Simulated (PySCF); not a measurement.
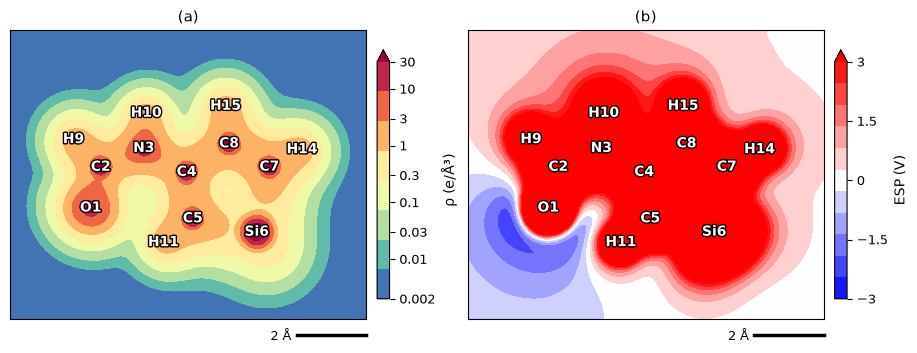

C$_{5}$H$_{7}$NOSi (SMILES O=CNC1=C[SiH2]C=C1). (a) electron density; (b) molecular electrostatic potential on the plane of atoms C5, C4 and C8.

Geometry: GFN2-xTB.

Theory: PySCF 2.14.0, PBE0/def2-SVPD, SCF density, gas phase.

The calculation's input:

```
{"job": {"kind": "uv", "xc": "PBE0", "basis": "def2-SVPD", "nstates": 8, "ntriplets": 3}, "charge": 0, "multiplicity": 1}
O      2.479629    -1.840145     0.132257
C      2.658805    -0.667378    -0.065016
N      1.712204     0.297504    -0.163374
C      0.327909     0.137727    -0.049939
C     -0.336311    -1.008883     0.176142
Si    -2.177867    -0.651080     0.248651
C     -1.808625     1.175767    -0.075180
C     -0.490078     1.344473    -0.190529
H      3.672738    -0.236825    -0.193458
H      2.023840     1.244149    -0.331646
H      0.174031    -1.946610     0.291931
H     -2.778687    -0.867960     1.565378
H     -2.956531    -1.263552    -0.828104
H     -2.500605     1.996170    -0.161621
H     -0.004867     2.294634    -0.377403
```

Run with:

```sh
OMP_NUM_THREADS=1 python probes_run.py task.json out
```

### What do the fields say about this system?

The plane passes through O, C, N, Si and H nuclei. C–O (1.20 Å): the density is about 3.4 e/Å³ at the midpoint. C–C (1.33 Å): the density is about 2.3 e/Å³ at the midpoint. C–N (1.36 Å): ρ at the midpoint is about 2.4 e/Å³. C–Si (1.88 Å): ρ at the midpoint is about 0.94 e/Å³. N–H (1.01 Å): ρ is about 2.9 e/Å³ halfway. Outside the dense part of the molecule the potential is most negative (−2.2 V) near O1.

Cost: the TDDFT PBE0/def2-SVPD run behind this (15 atoms in its input) took 90 s on one thread of Arm Neoverse N1, with a peak memory of 0.88 GiB. The host was shared with other jobs, which can slow a run.
